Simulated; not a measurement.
# CoSi16: geometry relaxation (part 1 of 2)

System: CoSi16 (defect cell, 17 atoms in the cell).
Method: DFT PBE, scalar-relativistic, plane waves, PAW, PAW set soft_1, spin-polarised.

It belongs to a series of runs on one base structure; here: end point B relaxed. Figures and captions count atoms from 1; the log counts them from 0 in places.

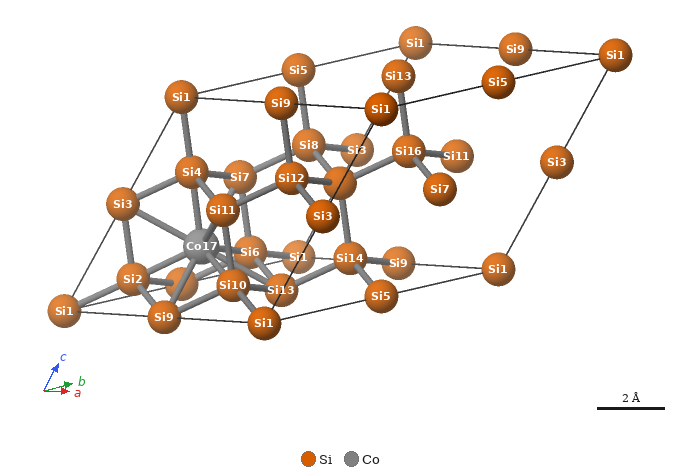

The input geometry (ball-and-stick view of the cell of the calculation, seen at an oblique angle; atoms are numbered from 1 in the order of the input). Near neighbours in the crystal (not all of them lie inside the picture): Si has 4 Si at 2.35 Å; Si has 1 Co at 2.32 to 2.75 Å and 4 Si at 2.35 Å; Co has 10 Si at 2.32 to 2.75 Å.

**The input**
```yaml
crystal:
  lattice:
    - [0.0, 5.43, 5.43]
    - [5.43, 0.0, 5.43]
    - [5.43, 5.43, 0.0]
  atoms:
    - { symbol: Si, position: [0.0, 0.0, 0.0] }
    - { symbol: Si, position: [0.125, 0.125, 0.125] }
    - { symbol: Si, position: [0.0, 0.0, 0.5] }
    - { symbol: Si, position: [0.125, 0.125, 0.625] }
    - { symbol: Si, position: [0.0, 0.5, 0.0] }
    - { symbol: Si, position: [0.125, 0.625, 0.125] }
    - { symbol: Si, position: [0.0, 0.5, 0.5] }
    - { symbol: Si, position: [0.125, 0.625, 0.625] }
    - { symbol: Si, position: [0.5, 0.0, 0.0] }
    - { symbol: Si, position: [0.625, 0.125, 0.125] }
    - { symbol: Si, position: [0.5, 0.0, 0.5] }
    - { symbol: Si, position: [0.625, 0.125, 0.625] }
    - { symbol: Si, position: [0.5, 0.5, 0.0] }
    - { symbol: Si, position: [0.625, 0.625, 0.125] }
    - { symbol: Si, position: [0.5, 0.5, 0.5] }
    - { symbol: Si, position: [0.625, 0.625, 0.625] }
    - { symbol: Co, position: [0.24948158, 0.24429852, 1.25452572], spin: 1.0 }
magnetization:
  spin_polarized: true
basis:
  ecutwfc: 420.0
kpoints:
  mp_grid: { grid: [2, 2, 2] }
hamiltonian:
  xc: pbe
  pseudopotentials: { kind: paw, paw: { folder: soft_1 } }
scf:
  occupations: { method: fermi_dirac, width: 0.05 }
  lower_state_search: "off"
relax:
  f_tol: 0.03
  max_steps: 60
  adjacent_minimum: "off"
output:
  write_density: true
  write_potential: true
  elf: true
  volumetric_format: npy
```

Hardware: 2 threads of Arm Neoverse V2, 24 GiB of memory available, shared host.

Launch command:
```bash
dft run input.yaml --threads 2 --pin off --max-ram 5120MiB --backend cpu --events-out ev --progress --plain --runs-dir out
```

**What the program printed**
```
Engine: dft, aarch64-unknown-linux-gnu
Pseudopotentials: kind: paw
Pseudopotential: Si, paw, valence charge 4, recommended cutoff 420 eV (normal), [file]
Pseudopotential: Co, paw, valence charge 17, recommended cutoff 420 eV (normal), [file]
Functional definition: PBE
  parameter kappa = 0.804
  parameter beta = 0.06672455060314922
  exchange = pbe_x(kappa = kappa, mu = beta*pi^2/3)
  correlation = pbe_c(beta = beta)
Crystal: 17 atoms, lattice volume = 320.206 Å³
Basis set: ecut = 420 eV, 6231 PW (Γ), exchange–correlation on 108×108×108 points (8 copies of the dense FFT grid, shifted against one another)
Bands: 58, of which v1, the nominal top of the filled ones, is band 41 counted from 1 (40 counted from 0)
Symmetry: 1 space group operations
Space group: P1 (ITA 1), of the structure as read, at distance tolerance 6.8e-5 Å
Magnetic group: BNS 1.1 (UNI 1), of the structure as read, at distance tolerance 6.8e-5 Å
k-points: 8
Non-local potential: Si, projectors of the file, l = 0: 2, l = 1: 2, l = 2: 1
Non-local potential: Co, projectors of the file, l = 0: 3, l = 1: 2, l = 2: 3, l = 3: 1
PAW form: soft (Blöchl's): semilocal exchange-correlation on the pseudo side does not see the compensation charge
PAW one-centre angular grid: Si, 110 points (default); XC on 64 Gauss nodes
PAW one-centre angular grid: Co, 590 points (default); XC on 64 Gauss nodes
Initial density: superposition of atomic densities (chi_scale 0.1, normalization cell)
Starting moments: Σ|m| = 1 μB on 1 of 17 sites
Initial wavefunctions: pseudopotential atomic-orbital guess
Functional: x = pbe(κ = 0.804, μ = 0.2195149727645171), c = pbe(β = 0.06672455060314922)
SCF iter   1: F=—  HF=-15300.880984 eV  |F-HF|=—  |Δ(HF+E_count)|=         —  Δρ=7.34e-2 (↑3.94e-2 ↓7.34e-2)  dr2=4.44e1  dr2_m=1.04e0  M=0.360 μB ∫|m|=0.395 μB  β_m=0.30  ethr=3.10e-3  ⟨swp⟩=10.7  Hψ=5441  notcnv=0  defer=18
preconditioner: auto → Kerker (q_TF=auto, 2.170 Å⁻¹)  [metal: Δε(μ)=0.065 eV  Ē_g=7.948 eV  σ=0.050 eV  W_gap=0.31  n_scr=58 (ndim 8)  ℏωp=17.7 eV  f_vac=0.000  D(μ)=6.59/eV (n_scr^D=50)]
spin=Collinear: Kerker preconditioning applied to the charge; magnetization (m = ρ↑ − ρ↓) channel mixes plain (no charge-response kernel on spin).
SCF iter   2: F=—  HF=-15301.040120 eV  |F-HF|=—  |Δ(HF+E_count)|=   1.59e-1  Δρ=8.28e-2 (↑8.14e-2 ↓8.28e-2)  dr2=7.33e1  dr2_m=1.68e-2  M=0.967 μB ∫|m|=1.193 μB  β_m=1.00  ethr=3.10e-3  ⟨swp⟩=4.8  Hψ=2320  notcnv=0  defer=134
SCF iter   3: F=—  HF=-15298.290849 eV  |F-HF|=—  |Δ(HF+E_count)|=    2.75e0  Δρ=4.32e-2 (↑2.57e-2 ↓4.32e-2)  dr2=1.90e1  dr2_m=3.00e-1  M=0.535 μB ∫|m|=0.628 μB  β_m=0.30  ethr=3.10e-3  ⟨swp⟩=4.1  Hψ=2322  notcnv=0  defer=85
SCF iter   4: F=—  HF=-15296.940368 eV  |F-HF|=—  |Δ(HF+E_count)|=    1.35e0  Δρ=3.61e-2 (↑2.83e-2 ↓3.61e-2)  dr2=1.28e1  dr2_m=4.67e-2  M=0.857 μB ∫|m|=1.128 μB  β_m=1.00  ethr=3.10e-3  ⟨swp⟩=3.0  Hψ=1735  notcnv=0  defer=140
SCF iter   5: F=—  HF=-15296.522811 eV  |F-HF|=—  |Δ(HF+E_count)|=   4.18e-1  Δρ=3.23e-3 (↑3.23e-3 ↓2.34e-3)  dr2=1.10e-1  dr2_m=5.69e-3  M=1.176 μB ∫|m|=1.318 μB  β_m=1.00  ethr=3.10e-3  ⟨swp⟩=2.8  Hψ=1432  notcnv=0  defer=96
SCF iter   6: F=—  HF=-15296.624837 eV  |F-HF|=—  |Δ(HF+E_count)|=   1.02e-1  Δρ=1.18e-2 (↑6.08e-3 ↓1.18e-2)  dr2=1.02e0  dr2_m=2.55e-2  M=1.230 μB ∫|m|=1.430 μB  β_m=1.00  ethr=1.36e-4  ⟨swp⟩=2.8  Hψ=1789  notcnv=0  defer=96
SCF iter   7: F=—  HF=-15296.572252 eV  |F-HF|=—  |Δ(HF+E_count)|=   5.26e-2  Δρ=3.08e-3 (↑1.09e-3 ↓3.08e-3)  dr2=4.86e-2  dr2_m=3.51e-3  M=1.222 μB ∫|m|=1.414 μB  β_m=0.30  ethr=1.36e-4  ⟨swp⟩=2.6  Hψ=1488  notcnv=0  defer=112
SCF iter   8: F=—  HF=-15296.589120 eV  |F-HF|=—  |Δ(HF+E_count)|=   1.69e-2  Δρ=1.59e-3 (↑1.05e-3 ↓1.59e-3)  dr2=2.11e-2  dr2_m=3.40e-4  M=1.228 μB ∫|m|=1.428 μB  β_m=1.00  ethr=5.99e-5  ⟨swp⟩=2.0  Hψ=984  notcnv=0  defer=112
SCF iter   9: F=—  HF=-15296.598675 eV  |F-HF|=—  |Δ(HF+E_count)|=   9.55e-3  Δρ=1.14e-3 (↑1.14e-3 ↓3.34e-4)  dr2=7.23e-3  dr2_m=4.95e-4  M=1.232 μB ∫|m|=1.441 μB  β_m=1.00  ethr=2.61e-5  ⟨swp⟩=1.6  Hψ=850  notcnv=0  defer=112
SCF iter  10: F=—  HF=-15296.601196 eV  |F-HF|=—  |Δ(HF+E_count)|=   2.52e-3  Δρ=6.50e-4 (↑6.50e-4 ↓3.47e-4)  dr2=3.88e-4  dr2_m=7.06e-4  M=1.236 μB ∫|m|=1.455 μB  β_m=1.00  ethr=8.93e-6  ⟨swp⟩=1.4  Hψ=835  notcnv=0  defer=112
SCF iter  11: F=—  HF=-15296.602892 eV  |F-HF|=—  |Δ(HF+E_count)|=   1.70e-3  Δρ=7.97e-4 (↑7.67e-5 ↓7.97e-4)  dr2=1.89e-3  dr2_m=5.51e-4  M=1.239 μB ∫|m|=1.468 μB  β_m=1.00  ethr=4.79e-7  ⟨swp⟩=2.2  Hψ=1159  notcnv=0  defer=112
SCF iter  12: F=—  HF=-15296.604369 eV  |F-HF|=—  |Δ(HF+E_count)|=   1.48e-3  Δρ=9.77e-4 (↑3.17e-4 ↓9.77e-4)  dr2=5.78e-3  dr2_m=3.22e-4  M=1.240 μB ∫|m|=1.478 μB  β_m=1.00  ethr=4.79e-7  ⟨swp⟩=2.0  Hψ=1015  notcnv=0  defer=112
SCF iter  13: F=—  HF=-15296.605136 eV  |F-HF|=—  |Δ(HF+E_count)|=   7.67e-4  Δρ=2.61e-4 (↑8.00e-5 ↓2.61e-4)  dr2=4.44e-4  dr2_m=2.89e-5  M=1.240 μB ∫|m|=1.481 μB  β_m=1.00  ethr=4.79e-7  ⟨swp⟩=2.2  Hψ=1266  notcnv=0  defer=112
SCF iter  14: F=—  HF=-15296.606057 eV  |F-HF|=—  |Δ(HF+E_count)|=   9.21e-4  Δρ=1.96e-4 (↑1.96e-4 ↓6.17e-5)  dr2=1.78e-4  dr2_m=1.44e-5  M=1.240 μB ∫|m|=1.484 μB  β_m=0.30  ethr=4.79e-7  ⟨swp⟩=2.0  Hψ=1452  notcnv=0  defer=112
Mixer restart at iter 14: flushing history
spin-set hold released at iteration 14 (site moments contracting): the magnetisation degrees of freedom join the quasi-Newton model from the next iteration; the mixer history was flushed
SCF iter  15: F=—  HF=-15296.606705 eV  |F-HF|=—  |Δ(HF+E_count)|=   6.49e-4  Δρ=4.08e-4 (↑4.29e-5 ↓4.08e-4)  dr2=4.43e-4  dr2_m=1.48e-4  M=1.241 μB ∫|m|=1.489 μB  β_m=0.30  ethr=2.20e-7  ⟨swp⟩=2.0  Hψ=1437  notcnv=0  defer=112
SCF iter  16: F=—  HF=-15296.607024 eV  |F-HF|=—  |Δ(HF+E_count)|=   3.18e-4  Δρ=3.97e-4 (↑3.97e-4 ↓9.61e-5)  dr2=6.48e-4  dr2_m=6.81e-5  M=1.241 μB ∫|m|=1.489 μB  β_m=0.17  ethr=2.20e-7  ⟨swp⟩=2.0  Hψ=1490  notcnv=0  defer=112
SCF iter  17: F=—  HF=-15296.607380 eV  |F-HF|=—  |Δ(HF+E_count)|=   3.57e-4  Δρ=3.16e-4 (↑2.06e-4 ↓3.16e-4)  dr2=6.07e-5  dr2_m=1.98e-4  M=1.242 μB ∫|m|=1.496 μB  β_m=0.41  ethr=2.20e-7  ⟨swp⟩=2.0  Hψ=1406  notcnv=0  defer=112
SCF iter  18: F=—  HF=-15296.607512 eV  |F-HF|=—  |Δ(HF+E_count)|=   1.31e-4  Δρ=7.03e-5 (↑7.03e-5 ↓4.78e-5)  dr2=1.45e-6  dr2_m=1.01e-5  M=1.242 μB ∫|m|=1.504 μB  β_m=0.76  ethr=2.78e-8  ⟨swp⟩=9.9  Hψ=6763  notcnv=0
SCF iter  19: F=-15296.607522 eV  HF=-15296.607525 eV  |F-HF|=2.87e-6  |Δ(HF+E_count)|=   1.33e-5  Δρ=1.95e-5 (↑1.51e-5 ↓1.95e-5)  dr2=3.43e-6  dr2_m=4.97e-8  M=1.242 μB ∫|m|=1.507 μB  ethr=1.79e-9  ⟨swp⟩=10.2  Hψ=6598  notcnv=0
SCF 1 converged in 19 iterations: F = -15296.607522 eV  dr2 = 3.43e-6
  Residual-converged pass: ⟨swp⟩=1.2  Hψ=995  notcnv=0  max |occ|·‖R‖ = 7.1e-9 eV (tolerance 1.0e-8 eV)  dr2=3.43e-6  dr2_m=4.97e-8  dr2_onsite=6.70e-7  max |Δocc| = 2.3e-10
  greatest PAW one-centre occupation: 1.002 electrons in one spin orbital (limit 2), on the Co atom at site 16 (counted from 0), in its partial waves of l = 1
relax step   1: F+E_penalty+E_count = -15296.60752203 eV  Δ(F+E_penalty+E_count) = +0.000e0 eV  max|allowed force component| = 3.708e-1 eV/Å  Δτ_max = 0.0000 Å  (19 SCF iters, dr2 threshold 2.25e-5 eV, accepted)
Initial density: handed on by an earlier stage of this run
Starting moments: Σ|m| = 1 μB on 1 of 17 sites; this step starts from the density that it was given
Initial wavefunctions: those handed on with the density
iter 1 solved again at ethr=1.64e-5 eV; its pass at ethr=3.10e-3 eV (dr2=1.33e-2 eV) is discarded
SCF iter   1: F=—  HF=-15296.640399 eV  |F-HF|=—  |Δ(HF+E_count)|=         —  Δρ=1.20e-3 (↑5.60e-4 ↓1.20e-3)  dr2=1.37e-2  dr2_m=4.92e-4  M=1.245 μB ∫|m|=1.522 μB  β_m=0.30  ethr=1.64e-5  ⟨swp⟩=2.1  Hψ=2816  notcnv=0  defer=112
preconditioner: auto → Resta (q_TF=auto, 2.170 Å⁻¹)  ε∞=6.4  [insulator: Δε(μ)=0.213 eV  Ē_g=7.608 eV  σ=0.050 eV  W_gap=0.60  n_scr=58 (ndim 8)  ℏωp=17.7 eV  f_vac=0.000  D(μ)=5.32/eV (n_scr^D=26)  ε∞_Penn≈6.4]
spin=Collinear: Resta preconditioning applied to the charge; magnetization (m = ρ↑ − ρ↓) channel mixes plain (no charge-response kernel on spin).
SCF iter   2: F=—  HF=-15296.640989 eV  |F-HF|=—  |Δ(HF+E_count)|=   5.90e-4  Δρ=1.83e-3 (↑1.39e-3 ↓1.83e-3)  dr2=2.78e-2  dr2_m=1.58e-4  M=1.242 μB ∫|m|=1.509 μB  β_m=0.16  ethr=1.64e-5  ⟨swp⟩=2.0  Hψ=1120  notcnv=0  defer=112
SCF iter   3: F=—  HF=-15296.639454 eV  |F-HF|=—  |Δ(HF+E_count)|=   1.53e-3  Δρ=4.81e-4 (↑4.81e-4 ↓3.64e-4)  dr2=2.00e-3  dr2_m=4.23e-5  M=1.244 μB ∫|m|=1.517 μB  β_m=0.12  ethr=1.64e-5  ⟨swp⟩=2.0  Hψ=906  notcnv=0  defer=112
SCF iter   4: F=—  HF=-15296.639161 eV  |F-HF|=—  |Δ(HF+E_count)|=   2.93e-4  Δρ=3.05e-4 (↑3.05e-4 ↓2.34e-4)  dr2=7.40e-4  dr2_m=3.36e-5  M=1.244 μB ∫|m|=1.519 μB  β_m=0.33  ethr=2.47e-6  ⟨swp⟩=1.1  Hψ=817  notcnv=0  defer=112
SCF iter   5: F=—  HF=-15296.639058 eV  |F-HF|=—  |Δ(HF+E_count)|=   1.03e-4  Δρ=1.37e-4 (↑3.97e-5 ↓1.37e-4)  dr2=8.01e-5  dr2_m=8.47e-6  M=1.245 μB ∫|m|=1.522 μB  β_m=0.39  ethr=9.14e-7  ⟨swp⟩=2.0  Hψ=1268  notcnv=0  defer=112
iter 6 did not close the SCF: its close was put off for a magnetic moment that had not settled (scf_convergence_deferred on its scf_iter line)
SCF iter   6: F=-15296.639054 eV  HF=-15296.639056 eV  |F-HF|=1.32e-6  |Δ(HF+E_count)|=   2.58e-6  Δρ=2.62e-5 (↑2.62e-5 ↓9.54e-6)  dr2=2.45e-6  dr2_m=5.88e-7  M=1.245 μB ∫|m|=1.523 μB  β_m=0.60  ethr=1.06e-8  ⟨swp⟩=8.8  Hψ=6554  notcnv=0
SCF iter   7: F=-15296.639054 eV  HF=-15296.639056 eV  |F-HF|=2.05e-6  |Δ(HF+E_count)|=   3.46e-7  Δρ=2.53e-5 (↑6.39e-6 ↓2.53e-5)  dr2=2.46e-6  dr2_m=3.35e-7  M=1.245 μB ∫|m|=1.523 μB  ethr=3.02e-9  ⟨swp⟩=7.4  Hψ=5839  notcnv=0
SCF 2 converged in 7 iterations: F = -15296.639054 eV  dr2 = 2.46e-6
relax step   2: F+E_penalty+E_count = -15296.63905387 eV  Δ(F+E_penalty+E_count) = -3.153e-2 eV  max|allowed force component| = 1.256e-1 eV/Å  Δτ_max = 0.0207 Å  (7 SCF iters, dr2 threshold 8.60e-6 eV, accepted)
SCF iter   1: F=—  HF=-15296.642872 eV  |F-HF|=—  |Δ(HF+E_count)|=         —  Δρ=6.00e-4 (↑3.24e-4 ↓6.00e-4)  dr2=3.85e-3  dr2_m=1.23e-4  M=1.245 μB ∫|m|=1.529 μB  β_m=0.30  ethr=3.11e-5  ⟨swp⟩=3.0  Hψ=2072  notcnv=0  defer=112
preconditioner: auto → Resta (q_TF=auto, 2.170 Å⁻¹)  ε∞=6.4  [insulator: Δε(μ)=0.214 eV  Ē_g=7.607 eV  σ=0.050 eV  W_gap=0.62  n_scr=58 (ndim 8)  ℏωp=17.7 eV  f_vac=0.000  D(μ)=5.37/eV (n_scr^D=26)  ε∞_Penn≈6.4]
spin=Collinear: Resta preconditioning applied to the charge; magnetization (m = ρ↑ − ρ↓) channel mixes plain (no charge-response kernel on spin).
SCF iter   2: F=—  HF=-15296.642982 eV  |F-HF|=—  |Δ(HF+E_count)|=   1.10e-4  Δρ=9.92e-4 (↑6.94e-4 ↓9.92e-4)  dr2=7.55e-3  dr2_m=8.80e-5  M=1.244 μB ∫|m|=1.521 μB  β_m=0.16  ethr=4.75e-6  ⟨swp⟩=2.0  Hψ=1188  notcnv=0  defer=112
SCF iter   3: F=—  HF=-15296.642578 eV  |F-HF|=—  |Δ(HF+E_count)|=   4.04e-4  Δρ=2.38e-4 (↑2.38e-4 ↓2.28e-4)  dr2=5.93e-4  dr2_m=1.75e-5  M=1.245 μB ∫|m|=1.526 μB  β_m=0.12  ethr=4.75e-6  ⟨swp⟩=1.9  Hψ=878  notcnv=0  defer=112
SCF iter   4: F=—  HF=-15296.642448 eV  |F-HF|=—  |Δ(HF+E_count)|=   1.31e-4  Δρ=1.52e-4 (↑1.52e-4 ↓1.44e-4)  dr2=2.28e-4  dr2_m=8.52e-6  M=1.245 μB ∫|m|=1.526 μB  β_m=0.29  ethr=7.32e-7  ⟨swp⟩=1.0  Hψ=816  notcnv=0  defer=112
SCF iter   5: F=—  HF=-15296.642409 eV  |F-HF|=—  |Δ(HF+E_count)|=   3.85e-5  Δρ=7.64e-5 (↑4.45e-5 ↓7.64e-5)  dr2=4.09e-5  dr2_m=8.95e-7  M=1.245 μB ∫|m|=1.527 μB  β_m=0.35  ethr=2.81e-7  ⟨swp⟩=2.0  Hψ=1453  notcnv=0  defer=112
SCF iter   6: F=—  HF=-15296.642406 eV  |F-HF|=—  |Δ(HF+E_count)|=   2.91e-6  Δρ=1.18e-5 (↑6.39e-6 ↓1.18e-5)  dr2=1.16e-6  dr2_m=5.39e-8  M=1.245 μB ∫|m|=1.527 μB  β_m=0.52  ethr=5.05e-8  ⟨swp⟩=2.1  Hψ=975  notcnv=0  defer=112
SCF iter   7: F=-15296.642406 eV  HF=-15296.642406 eV  |F-HF|=1.11e-7  |Δ(HF+E_count)|=   2.98e-9  Δρ=5.52e-6 (↑3.41e-6 ↓5.52e-6)  dr2=2.51e-7  dr2_m=1.04e-8  M=1.245 μB ∫|m|=1.527 μB  ethr=1.22e-9  ⟨swp⟩=9.0  Hψ=5433  notcnv=0
SCF 3 converged in 7 iterations: F = -15296.642406 eV  dr2 = 2.51e-7
relax step   3: F+E_penalty+E_count = -15296.64240613 eV  Δ(F+E_penalty+E_count) = -3.352e-3 eV  max|allowed force component| = 5.176e-2 eV/Å  Δτ_max = 0.0118 Å  (7 SCF iters, dr2 threshold 9.85e-7 eV, accepted)
SCF iter   1: F=—  HF=-15296.644229 eV  |F-HF|=—  |Δ(HF+E_count)|=         —  Δρ=8.37e-4 (↑8.10e-4 ↓8.37e-4)  dr2=6.03e-3  dr2_m=6.44e-4  M=1.245 μB ∫|m|=1.527 μB  β_m=0.30  ethr=1.05e-4  ⟨swp⟩=3.1  Hψ=2068  notcnv=0  defer=112
preconditioner: auto → Resta (q_TF=auto, 2.170 Å⁻¹)  ε∞=6.4  [insulator: Δε(μ)=0.219 eV  Ē_g=7.608 eV  σ=0.050 eV  W_gap=0.62  n_scr=58 (ndim 8)  ℏωp=17.7 eV  f_vac=0.000  D(μ)=5.37/eV (n_scr^D=26)  ε∞_Penn≈6.4]
spin=Collinear: Resta preconditioning applied to the charge; magnetization (m = ρ↑ − ρ↓) channel mixes plain (no charge-response kernel on spin).
SCF iter   2: F=—  HF=-15296.643604 eV  |F-HF|=—  |Δ(HF+E_count)|=   6.25e-4  Δρ=6.91e-4 (↑5.81e-4 ↓6.91e-4)  dr2=3.60e-3  dr2_m=3.59e-4  M=1.245 μB ∫|m|=1.529 μB  β_m=0.48  ethr=7.44e-6  ⟨swp⟩=1.1  Hψ=1073  notcnv=0  defer=112
SCF iter   3: F=—  HF=-15296.644010 eV  |F-HF|=—  |Δ(HF+E_count)|=   4.06e-4  Δρ=1.37e-3 (↑8.70e-4 ↓1.37e-3)  dr2=1.48e-2  dr2_m=3.02e-4  M=1.243 μB ∫|m|=1.521 μB  β_m=0.25  ethr=4.44e-6  ⟨swp⟩=2.1  Hψ=1490  notcnv=0  defer=112  recentre
SCF iter   4: F=—  HF=-15296.643218 eV  |F-HF|=—  |Δ(HF+E_count)|=   7.93e-4  Δρ=2.28e-4 (↑2.08e-4 ↓2.28e-4)  dr2=2.93e-4  dr2_m=6.17e-5  M=1.245 μB ∫|m|=1.528 μB  β_m=0.60  ethr=4.44e-6  ⟨swp⟩=2.0  Hψ=1025  notcnv=0  defer=112
SCF iter   5: F=—  HF=-15296.643240 eV  |F-HF|=—  |Δ(HF+E_count)|=   2.18e-5  Δρ=6.24e-5 (↑3.61e-5 ↓6.24e-5)  dr2=2.97e-5  dr2_m=7.13e-7  M=1.245 μB ∫|m|=1.528 μB  β_m=0.58  ethr=3.61e-7  ⟨swp⟩=2.1  Hψ=1463  notcnv=0  defer=112
SCF iter   6: F=—  HF=-15296.643214 eV  |F-HF|=—  |Δ(HF+E_count)|=   2.57e-5  Δρ=5.53e-6 (↑5.33e-6 ↓5.53e-6)  dr2=3.13e-7  dr2_m=2.69e-8  M=1.245 μB ∫|m|=1.528 μB  β_m=0.79  ethr=3.67e-8  ⟨swp⟩=1.9  Hψ=867  notcnv=0  defer=112
SCF iter   7: F=-15296.643214 eV  HF=-15296.643214 eV  |F-HF|=8.54e-9  |Δ(HF+E_count)|=   1.46e-7  Δρ=1.32e-6 (↑1.20e-6 ↓1.32e-6)  dr2=1.63e-8  dr2_m=1.39e-9  M=1.245 μB ∫|m|=1.528 μB  ethr=1.23e-10  ⟨swp⟩=9.3  Hψ=5566  notcnv=0
SCF 4 converged in 7 iterations: F = -15296.643214 eV  dr2 = 1.63e-8
relax step   4: F+E_penalty+E_count = -15296.64321414 eV  Δ(F+E_penalty+E_count) = -8.080e-4 eV  max|allowed force component| = 2.468e-3 eV/Å  Δτ_max = 0.0268 Å  (7 SCF iters, accepted)
```

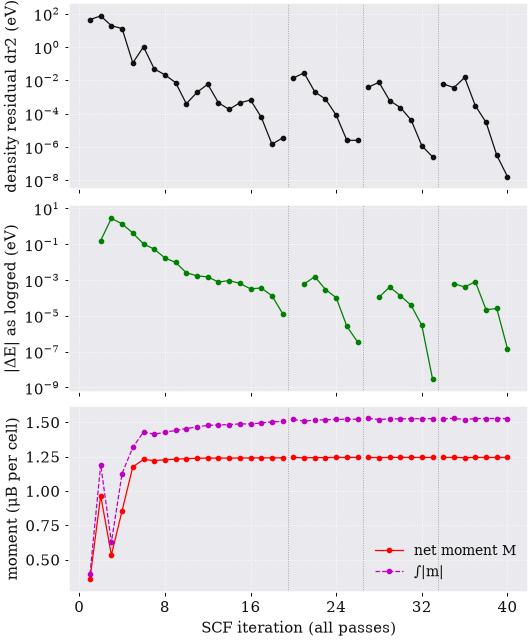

Convergence of the self-consistent field: density residual dr2, size of the energy change and magnetic moment against the SCF iteration. The dotted lines part the SCF passes of the relaxation: geometry steps, rejected trials and re-solves on a re-selected basis. The passes take 19, 7, 7 and 7 iterations. The net moment goes from 0.4 to 1.2 μB per cell.

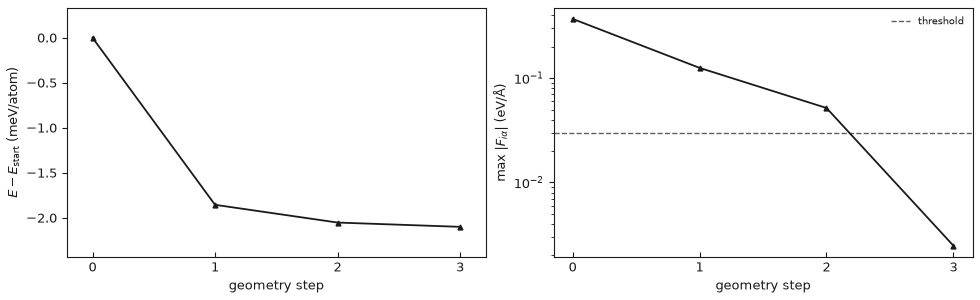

Progress of the relaxation, step by step (the first geometry is step 0 here and step 1 in the log).

Run time: the PBE relaxation behind this (17 atoms in its input) took 41 s (wall time) on 2 threads of Arm Neoverse V2. The machine was shared with other jobs. The program was a development build.
